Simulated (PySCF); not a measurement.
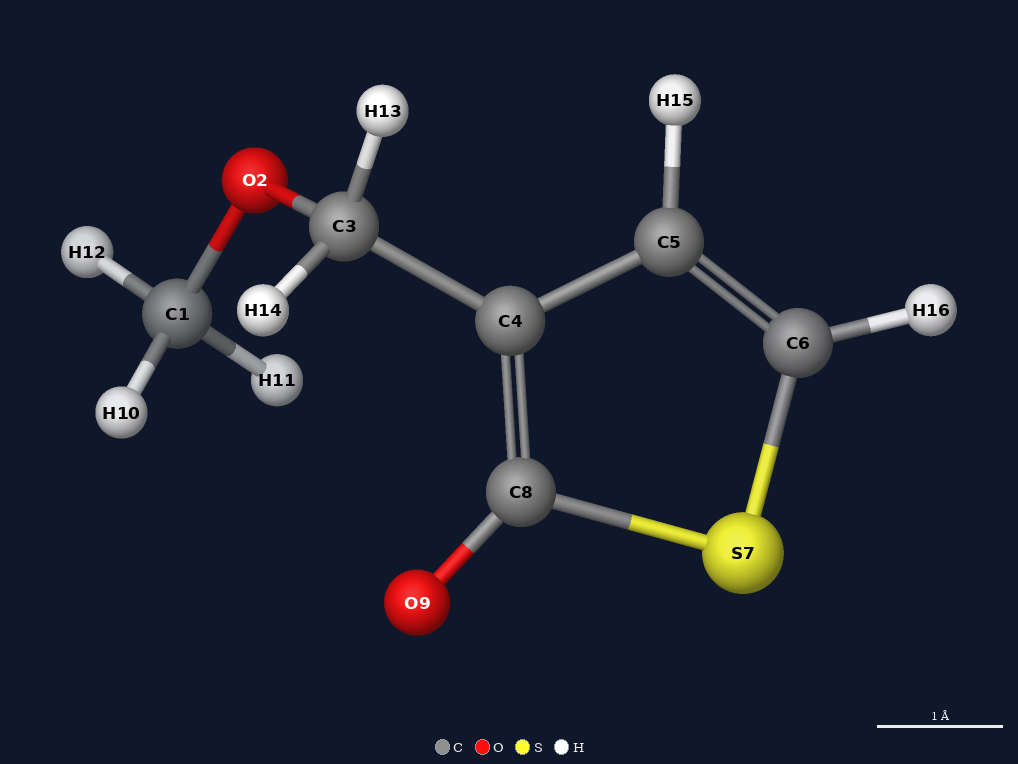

Orthographic view with a scale bar. Charge −1, singlet. Geometry: a frame of a GFN2-xTB molecular-dynamics simulation, not a minimum.

Write Cartesian coordinates in Å in the frame of the picture: x to the right, y up, z towards the viewer, origin at the mean of the atomic positions.

```xyz
16
C6H7O2S
C   -2.17   0.07  -1.10
O   -1.55   1.13  -0.37
C   -0.84   0.77   0.75
C    0.50   0.01   0.55
C    1.77   0.64   0.40
C    2.80  -0.17   0.09
S    2.36  -1.85   0.04
C    0.58  -1.36   0.40
O   -0.25  -2.25   0.38
H   -2.62  -0.73  -0.47
H   -1.37  -0.47  -1.83
H   -2.89   0.56  -1.78
H   -0.53   1.69   1.26
H   -1.48   0.09   1.29
H    1.82   1.78   0.43
H    3.87   0.09  -0.04
```

The PBE0/pcSseg-1 NMR shielding run behind this (16 atoms in its input) took 87 s of wall time on one thread (processor not recorded).
